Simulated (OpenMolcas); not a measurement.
# triplet HCl, step by step

Aim: a single-point energy (UHF/3-21G), then a single-point energy (CASSCF(2,2)/3-21G), then a single-point energy (CASPT2(2,2)/3-21G), then the energy (SC-NEVPT2(2,2)/3-21G), then a single-point energy (MRCI(2,2)/3-21G) of triplet HCl. 

Program for the calculation: OpenMolcas 26.06.

## (1) The molecule

The species is HCl (2 atoms), meant as a triplet with charge 0. As SMILES of the parent species, `Cl`. The coordinates come from a PBE0-D4/def2-TZVP relaxation. That shape belongs to the parent species and isn't relaxed for this state.

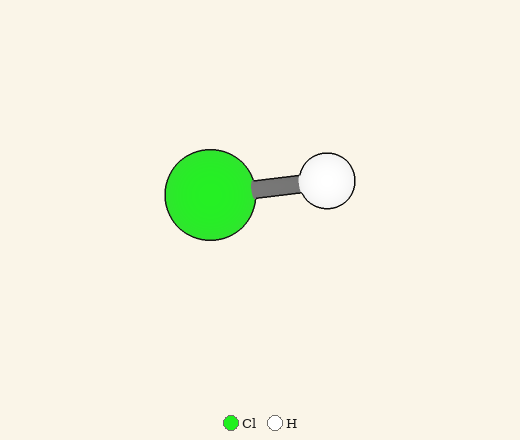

The structure, seen from a chosen angle (chlorine green, hydrogen white).

## (2) A single-point energy at UHF/3-21G (run 1)

mol.xyz

```xyz
2

Cl     0.546000    -0.178500     0.280800
H     -0.546000     0.178500    -0.280800
```

step1.input

```
* ClH Hartree-Fock

&GATEWAY
 BasLib
 $CurrDir
 Coord
 mol.xyz
 Basis
 3-21G
 Group
 NoSym

&SEWARD

&SCF
 UHF
 Spin
 3
 Scramble
 0.25
 PrOrbitals
 1 1
```

The basis set 3-21G is read from a file made from the Basis Set Exchange's data (not shown).

Command:

```
$ export MOLCAS_MEM=1860
$ pymolcas step1.input > step1.log
```

Log:

```text
--- Start Module: gateway ---
[...]
--- Stop Module: gateway /rc=_RC_ALL_IS_WELL_ ---
--- Start Module: seward ---
[...]
      Basis functions           15
--- Stop Module: seward /rc=_RC_ALL_IS_WELL_ ---
--- Start Module: scf ---
[...]
       Convergence after  15 Iterations
[...]
::    Total SCF energy                               -457.5986065811
[...]
      Total spin, S                                     1.0003717121
[...]
      Total electronic charge=   18.000000
      Total            charge=   -0.000000
[...]
      Dipole Moment (debye):
      Origin of the operator (angstrom)=    0.5154   -0.1685    0.2651
                   X=  1.1539E+00               Y= -3.7723E-01               Z=  5.9342E-01           Total=  1.3512E+00
      Quadrupole Moment (debye*angstrom):
[...]
--- Stop Module: scf /rc=_RC_ALL_IS_WELL_ ---
[...]
```

Run time: 1.8 s. Hardware: 1 thread of Arm Neoverse V1, shared host; peak memory 0.37 GiB.

## (3) A single-point energy at CASSCF(2,2)/3-21G (run 2)

mol.xyz is that of step 2.

step2.inp

```
* ClH CASSCF

&gateway
  baslib=$CurrDir
  coord=mol.xyz
  basis=3-21G
  group=NoSym

&seward

&rasscf
  fileorb=$CurrDir/step1.UnaOrb
  spin=3
  nactel=2 0 0
  inactive=8
  ras2=2
  orblisting=Nothing
  orbappear=Compact
```

The basis set 3-21G is read from a file made from the Basis Set Exchange's data (not shown).

Command:

```
$ export MOLCAS_MEM=1860
$ pymolcas step2.inp > step2.log
```

Log:

```text
--- Start Module: gateway ---
[...]
--- Stop Module: gateway /rc=_RC_ALL_IS_WELL_ ---
--- Start Module: seward ---
[...]
      Basis functions           15
--- Stop Module: seward /rc=_RC_ALL_IS_WELL_ ---
--- Start Module: rasscf ---
[...]
      Number of active orbitals                  2
[...]
      Spin quantum number                      1.0
[...]
      Active orbitals                            2
[...]
      Number of CSFs                             1
[...]
      Number of root(s) required                 1
[...]
      Convergence after 10 iterations
[...]
      printout of CI-coefficients larger than  0.05 for root  1
      energy=    -457.598072
      conf/sym  11     Coeff  Weight
             1  uu   1.00000 1.00000
      Natural orbitals and occupation numbers for root  1
      sym 1:   1.000000   1.000000
      ************************************************************************************************************************
      *                                                    Final results                                                     *
[...]
::    RASSCF root number  1 Total energy:   -457.59807246
[...]
      Total electronic charge=   18.000000
      Total            charge=   -0.000000
[...]
      Dipole Moment (debye):
      Origin of the operator (angstrom)=    0.5154   -0.1685    0.2651
                   X=  1.1616E+00               Y= -3.7975E-01               Z=  5.9738E-01           Total=  1.3603E+00
      Quadrupole Moment (debye*angstrom):
[...]
--- Stop Module: rasscf /rc=_RC_ALL_IS_WELL_ ---
[...]
```

Wall time 1.8 s (1 thread of Arm Neoverse V1, shared host); peak memory 0.37 GiB.

## (4) The energy at CASPT2(2,2)/3-21G (run 3)

mol.xyz is that of step 3.

step3.inp

```
* ClH CASPT2

&GATEWAY
 BasLib=$CurrDir
 Coord=mol.xyz
 Basis=3-21G
 Group=NoSym

&SEWARD

&RASSCF
 FileOrb=$CurrDir/step2.RasOrb
 Spin=3
 Nactel=2 0 0
 Inactive=8
 Ras2=2
 OrbListing=Nothing
 OrbAppear=Compact

&CASPT2
 Imaginary=0.1
 Frozen=5
```

The basis set 3-21G is read from a file made from the Basis Set Exchange's data (not shown).

Command:

```
$ export MOLCAS_MEM=1860
$ pymolcas step3.inp > step3.log
```

Log:

```text
--- Start Module: gateway ---
[...]
--- Stop Module: gateway /rc=_RC_ALL_IS_WELL_ ---
[...]
      Basis functions           15
[...]
--- Start Module: rasscf ---
[...]
      Number of active orbitals                  2
[...]
      Spin quantum number                      1.0
[...]
      Active orbitals                            2
[...]
      Number of CSFs                             1
[...]
      Number of root(s) required                 1
[...]
      Convergence after  4 iterations
[...]
      printout of CI-coefficients larger than  0.05 for root  1
      energy=    -457.598072
      conf/sym  11     Coeff  Weight
             1  uu   1.00000 1.00000
      Natural orbitals and occupation numbers for root  1
      sym 1:   1.000000   1.000000
      ************************************************************************************************************************
      *                                                    Final results                                                     *
[...]
::    RASSCF root number  1 Total energy:   -457.59807246
[...]
      Total electronic charge=   18.000000
      Total            charge=   -0.000000
[...]
      Dipole Moment (debye):
      Origin of the operator (angstrom)=    0.5154   -0.1685    0.2651
                   X=  1.1616E+00               Y= -3.7975E-01               Z=  5.9739E-01           Total=  1.3603E+00
      Quadrupole Moment (debye*angstrom):
[...]
--- Stop Module: rasscf /rc=_RC_ALL_IS_WELL_ ---
--- Start Module: caspt2 ---
[...]
 ###    WARNING: User changed nr of frozen orbitals.                         ###
 ###############################################################################
[...]
      E2 (Variational):          -0.0341221433
      Total energy:            -457.6321946068
[...]
      Reference weight:           0.98772
[...]
::    CASPT2 Root  1     Total energy:   -457.63219461
[...]
--- Stop Module: caspt2 /rc=_RC_ALL_IS_WELL_ ---
[...]
```

Run time: 1.7 s. Hardware: 1 thread of Arm Neoverse V1, shared host; peak memory 0.37 GiB.

## (5) A single-point energy at SC-NEVPT2(2,2)/3-21G (run 4)

mol.xyz is that of step 4.

step4.inp

```
&GATEWAY
 BasLib
 $CurrDir
 Coord
 mol.xyz
 Basis
 3-21G
 Group
 NoSym

&SEWARD

&RASSCF
 FileOrb
 $CurrDir/step2.RasOrb
 Spin
 3
 Nactel
 2 0 0
 Inactive
 8
 Ras2
 2
 OrbListing
 Nothing
 OrbAppear
 Compact

&CASPT2
 SC-NEVPT2
 Frozen
 5
```

The basis set 3-21G is read from a file made from the Basis Set Exchange's data (not shown).

Command:

```
$ export MOLCAS_MEM=1860
$ pymolcas step4.inp > step4.log
```

Log:

```text
--- Start Module: gateway ---

                                              &GATEWAY

                       available to each process: 1.9 GB of memory, 1 thread

 Basis Set     1 Label: CL.3-21G
 Basis set is read from library:.
 basistype.tbl is not found

 Basis Set     2 Label: H.3-21G
 Basis set is read from library:.
 basistype.tbl is not found

++    Symmetry information:
      ---------------------

                    Character Table for C1

                             E
                    a        1  x, y, xy, Rz, z, xz, Ry, yz, Rx, I
--

++    Basis set information:
      ----------------------

      Basis set label: CL.3-21G.........

[... 151 lines left out ...]
                                         RASSCF iterations: Energy and convergence statistics
[... 19 lines left out ...]
      printout of CI-coefficients larger than  0.05 for root  1
[... 4 lines left out ...]
      Natural orbitals and occupation numbers for root  1
[... 10 lines left out ...]
      RASSCF energy for state  1                   -457.59807246
[... 13 lines left out ...]
      Von Neumann Entropy (Root   1) =  1.00000
[... 57 lines left out ...]
      Spin density orbitals for root   1 are written to the SPDORB.1 file
[... 74 lines left out ...]
 Compute H0 matrices for state    1
[... 4 lines left out ...]
********************************************************************************
  NEVPT2 EQUATION SOLUTION
--------------------------------------------------------------------------------
 ###############################################################################
 ###    Location: AixRd                                                      ###
 ###    File: LUCIEX                                                         ###
 ###    Premature abort while reading buffer from disk                       ###
 ###    End of file reached                                                  ###
 ###############################################################################

--- Stop Module: caspt2 /rc=-6 ---

.########################.
.# Non-zero return code #.
.########################.

    Timing: Wall=1.51 User=1.17 System=0.33
```

It took 1.8 s on 1 thread of Arm Neoverse V1, shared host; peak memory 0.37 GiB.

The job broke off with an error.

## (6) The energy at MRCI(2,2)/3-21G (run 5)

mol.xyz is that of step 5.

step5.inp

```
* ClH MRCI
&GATEWAY
BasLib
$CurrDir
Coord
mol.xyz
Basis
3-21G
Group
NoSym
&SEWARD
&RASSCF
FileOrb
$CurrDir/step2.RasOrb
Spin
3
Nactel
2 0 0
Inactive
8
Ras2
2
OrbListing
Nothing
OrbAppear
Compact
&MOTRA
LumOrb
Frozen
5
&GUGA
Electrons
8
Spin
3
Inactive
3
Active
2
CIAll
1
&MRCI
SDCI
```

The basis set 3-21G is read from a file made from the Basis Set Exchange's data (not shown).

Command:

```
$ export MOLCAS_MEM=1860
$ pymolcas step5.inp > step5.log
```

Log:

```text
--- Start Module: gateway ---
[...]
--- Stop Module: gateway /rc=_RC_ALL_IS_WELL_ ---
[...]
      Basis functions           15
[...]
      Number of active orbitals                  2
[...]
      Spin quantum number                      1.0
[...]
      Active orbitals                            2
[...]
      Number of CSFs                             1
[...]
      Number of root(s) required                 1
[...]
      Convergence after  4 iterations
[...]
      printout of CI-coefficients larger than  0.05 for root  1
      energy=    -457.598072
      conf/sym  11     Coeff  Weight
             1  uu   1.00000 1.00000
      Natural orbitals and occupation numbers for root  1
      sym 1:   1.000000   1.000000
      ************************************************************************************************************************
      *                                                    Final results                                                     *
[...]
::    RASSCF root number  1 Total energy:   -457.59807246
[...]
      Dipole Moment (debye):
      Origin of the operator (angstrom)=    0.5154   -0.1685    0.2651
                   X=  1.1616E+00               Y= -3.7975E-01               Z=  5.9739E-01           Total=  1.3603E+00
      Quadrupole Moment (debye*angstrom):
[...]
      *** WARNING: Default frozen orbitals is overwritten by user input.
      *** Default values:   5
[...]
--- Start Module: guga ---
[...]
--- Stop Module: guga /rc=_RC_ALL_IS_WELL_ ---
--- Start Module: mrci ---
[...]
       (But an ACPF correction will be computed)
       USE THE DEFAULT ACPF G-VALUE GFAC=  0.25000000000000000
[...]
                      CI ENERGY:  -457.63849627
[...]
                ACPF CORRECTION:    -0.00055222
[...]
      Total electronic charge=   18.000000
      Total            charge=   -0.000000
[...]
     ACPF CORRECTION:     -0.00055222
[...]
  CI State   1     Total energy:   -457.63849627     QDav:     -0.00073966     QACPF:     -0.00055222
[...]
--- Stop Module: mrci /rc=_RC_ALL_IS_WELL_ ---
[...]
```

Run time: 1.8 s. Hardware: 1 thread of Arm Neoverse V1, shared host; peak memory 0.37 GiB.

## (7) Summary of results

| quantity | value |
| --- | --- |
| run 1, UHF/3-21G: total energy | -457.59861 Eh |
| run 1, UHF/3-21G: dipole moment | 1.35 D |
| run 1, UHF/3-21G: HOMO energy (highest over α and β) | -5.05 eV |
| run 1, UHF/3-21G: LUMO energy (lowest over α and β) | -2.22 eV |
| run 1, UHF/3-21G: ⟨S²⟩ | 2.001 |
| run 2, CASSCF(2,2)/3-21G: total energy | -457.59807 Eh |
| run 2, CASSCF(2,2)/3-21G: dipole moment (CASSCF density) | 1.36 D |
| run 3, CASPT2(2,2)/3-21G: total energy | -457.63219 Eh |
| run 3, CASPT2(2,2)/3-21G: dipole moment (CASSCF density) | 1.36 D |
| run 5, MRCI(2,2)/3-21G: total energy | -457.63850 Eh |
| run 5, MRCI(2,2)/3-21G: dipole moment (CASSCF density) | 1.36 D |
| run 4, SC-NEVPT2(2,2)/3-21G | no result (crashed) |

**Reading.** 1 of the 5 runs did not end normally.
